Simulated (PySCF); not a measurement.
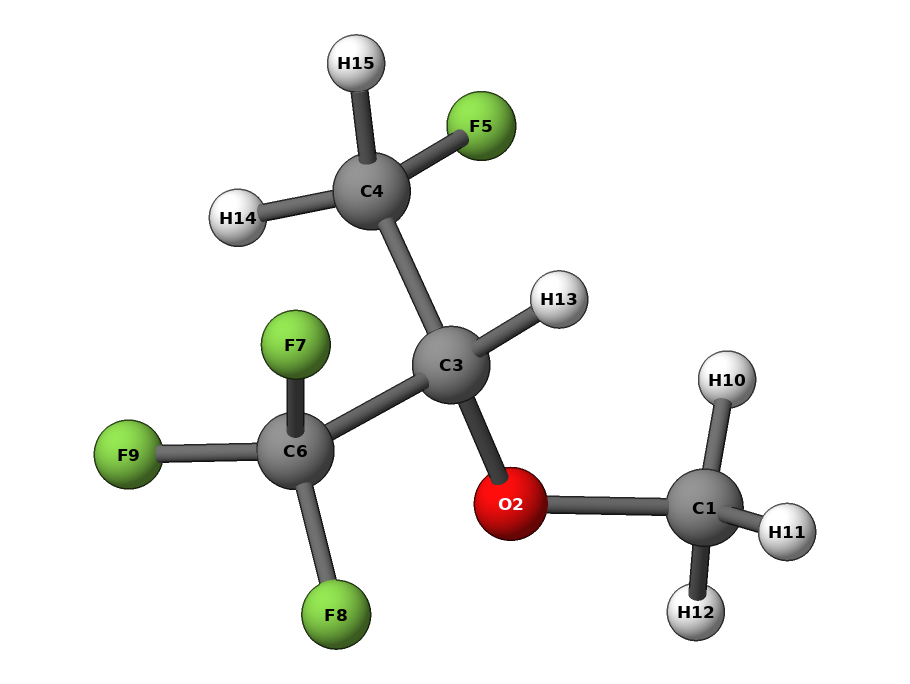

The questions are on isotropic NMR shieldings of the F atoms. Geometry: a frame of a GFN2-xTB molecular-dynamics simulation, not a minimum. Properties computed with GIAO PBE0/pcSseg-1 NMR shielding, non-relativistic, gas phase (PySCF 2.14.0).

List the isotropic NMR shieldings of the F atoms.

```
atom  σ (ppm)
  F5    451.6
  F7    224.8
  F8    269.2
  F9    273.4
```

Time and hardware: the PBE0/pcSseg-1 NMR shielding run behind this (15 atoms in its input) needed 54 s of wall time on one thread (processor not recorded).
